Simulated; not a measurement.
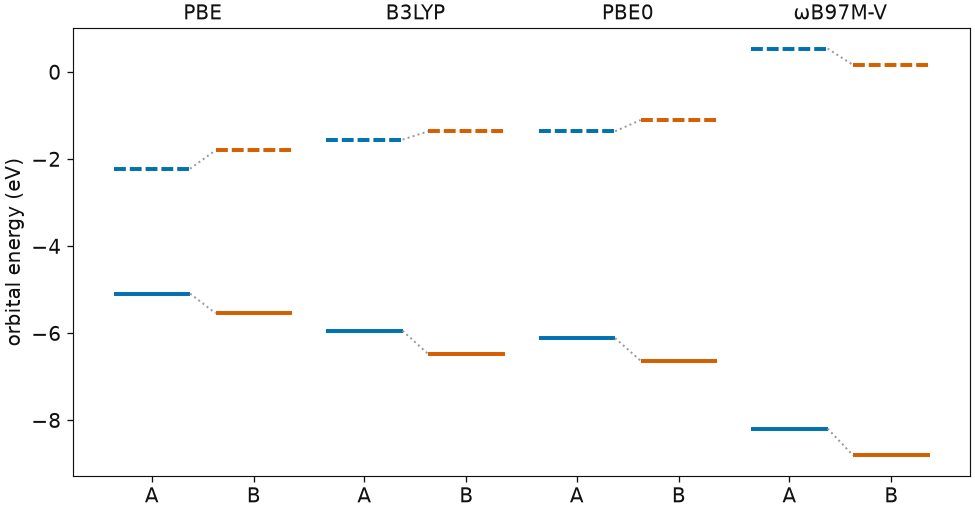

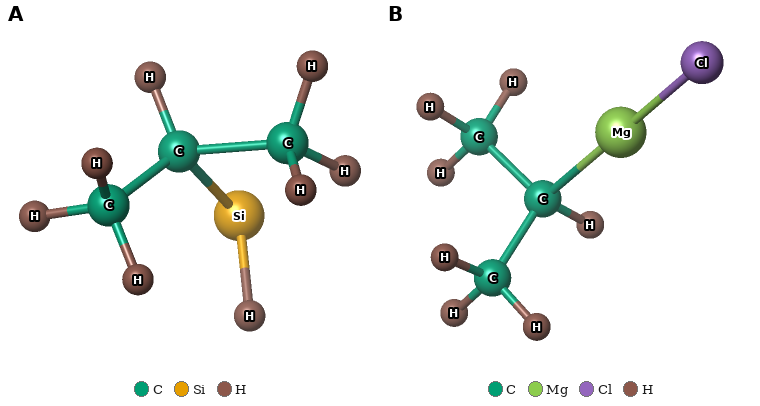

One change: A, C₃H₈Si (SMILES CC(C)[SiH]), becomes B, C₃H₇ClMg (SMILES C[CH](C)[Mg][Cl]). SiH on C is replaced by MgCl (bound through Mg). HOMO (solid) and LUMO (dashed) computed in def2-TZVPP at PBE0-D4/def2-TZVP geometries, both minima by their frequencies, gas phase. Empty levels above zero depend strongly on the basis.

**What does the change do to HOMO and LUMO?**

PBE: the HOMO falls by 0.45 eV, the LUMO rises by 0.43 eV, and the separation goes from 2.87 to 3.75 eV. B3LYP: the HOMO falls by 0.53 eV, the LUMO rises by 0.19 eV, and the separation goes from 4.39 to 5.11 eV. PBE0: the HOMO falls by 0.52 eV, the LUMO rises by 0.26 eV, and the separation goes from 4.75 to 5.53 eV. ωB97M-V: the HOMO falls by 0.62 eV, the LUMO falls by 0.38 eV, and the separation goes from 8.73 to 8.97 eV.

**Do the functionals agree on the effect?**

Not on every direction; the HOMO shift lies between −0.62 and −0.45 eV and the LUMO shift between −0.38 and 0.43 eV, while the separations themselves differ by up to 5.9 eV between functionals.

Known limits of this run: one conformer of each flexible molecule.
